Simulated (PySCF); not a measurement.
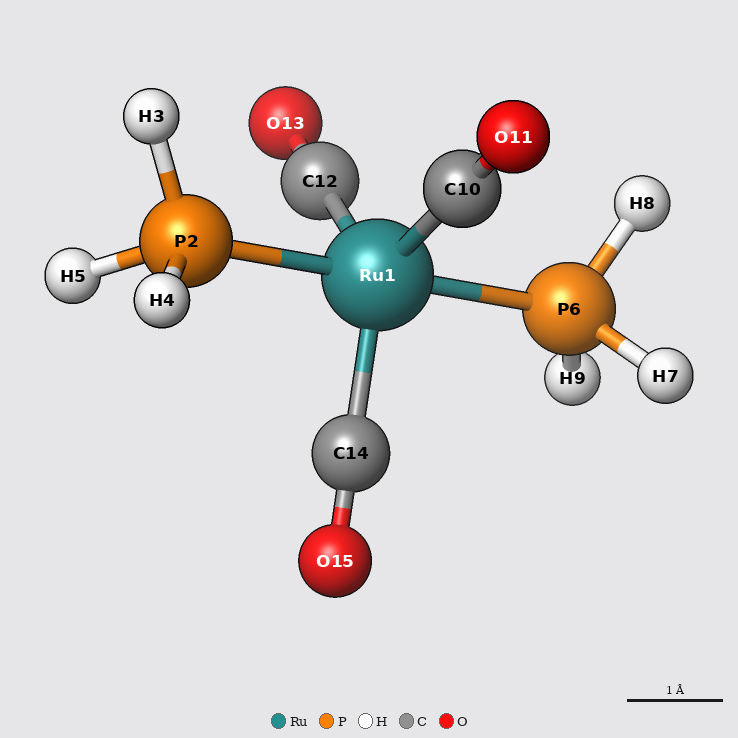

Orthographic view with a scale bar. The species is neutral and a spin singlet. The geometry was computed by an optimisation with PBE0-D3(BJ)/def2-SVP. No frequency run is at hand to confirm it as a minimum.

Give an XYZ file in the frame of the picture: x to the right, y up, z towards the viewer, origin at the mean of the atomic positions.

```xyz
15
C3H6O3P2Ru
Ru   0.00   0.00   0.00
P   -2.03   0.35   1.05
H   -2.40   1.68   1.41
H   -2.29  -0.27   2.29
H   -3.23  -0.01   0.39
P    2.03  -0.36  -1.05
H    3.05  -1.07  -0.37
H    2.80   0.75  -1.46
H    2.06  -1.09  -2.27
C    0.90   0.91   1.42
O    1.44   1.46   2.27
C   -0.61   0.99  -1.52
O   -0.98   1.60  -2.43
C   -0.28  -1.90   0.10
O   -0.45  -3.03   0.17
```

Time and hardware: the PBE0-D3(BJ)/def2-SVP geometry optimisation behind this (15 atoms in its input) took 3.7 min (wall time) on one thread of Arm Neoverse V1, with a peak memory of 0.99 GiB. The host was shared, so the time is rough.
